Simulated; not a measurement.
# Structure: In₂Se₂ 3 layers

In₂Se₂ 3 layers; a = 4.033 Å in the plane. The picture shows the structure after relaxing cell and atoms with PBE with D3(BJ) dispersion.

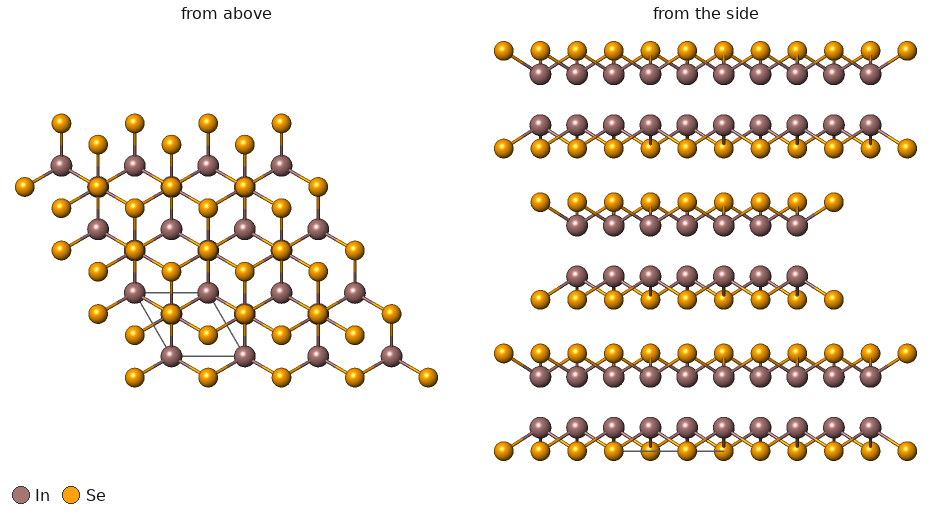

Six layers lie on one another. The gap between them, from the highest nuclei of one to the lowest of the next, measures 2.79 or 2.95 Å, and no bonds cross it. Atoms on its two sides lie straight above one another. Around each In lie three Se, 2.66 Å away.

Measured cost: 9.6 min on 4 threads of Arm Neoverse V1, shared host (cell relaxation, PBE-D3(BJ), InSe, 12 atoms, k-mesh 12×12×1, cutoff 420 eV).
